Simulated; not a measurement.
# Into the barrier: TaN/AlN/RuAl

The density of states of TaN/AlN/RuAl, layer by layer along the current (PBE). Dotted lines bound the barrier, the dashed one is the Fermi level; the scale's end colour stands for higher values too. The parts are TaN rock salt (001), AlN zinc blende (001) and RuAl B2 (001). To fit on one net, parts of the stack are strained in the plane by up to 3.9 %. Spin–orbit coupling is left out. The stack stands between vacuum, so its outermost layers are free surfaces.

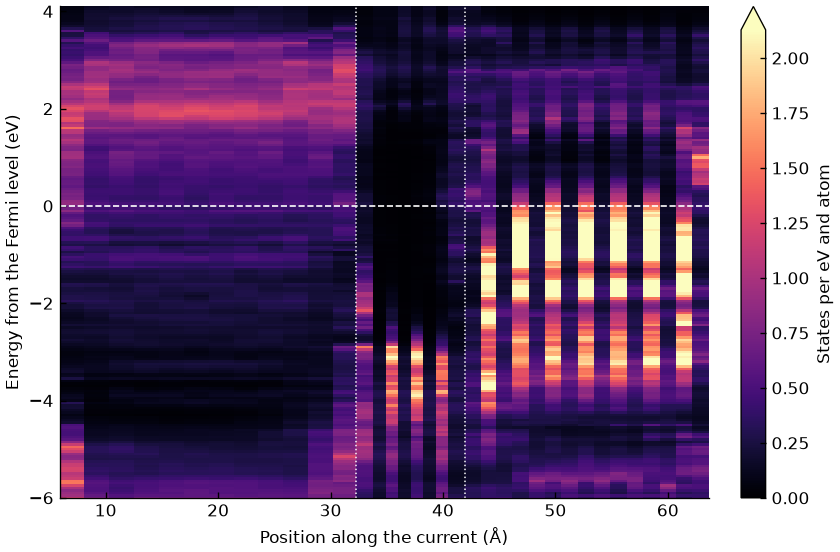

Within 0.15 eV of the Fermi level the layers inside the left electrode have about 0.46 states per eV and atom and those inside the right one 0.53 to 1.5 (Ru) and 0.13 to 0.19 (Al); the barrier's first layer has 0.19 (N), its last one 0.33 (Al), and those between them 0.0065 to 0.033 (Al) and 0.015 to 0.20 (N). States of a metal reach a little way into an insulator beside it; here few of them are left in the middle. Only some of the empty bands were computed, so the map stops below the last of them and may lack states near its top.

Run time: 11 min on 4 threads of Arm Neoverse V2, shared host (SCF, transmission and DOS, PBE, Ta12Al12Ru7N16, 47 atoms, k-mesh 10×10×1, cutoff 420 eV).
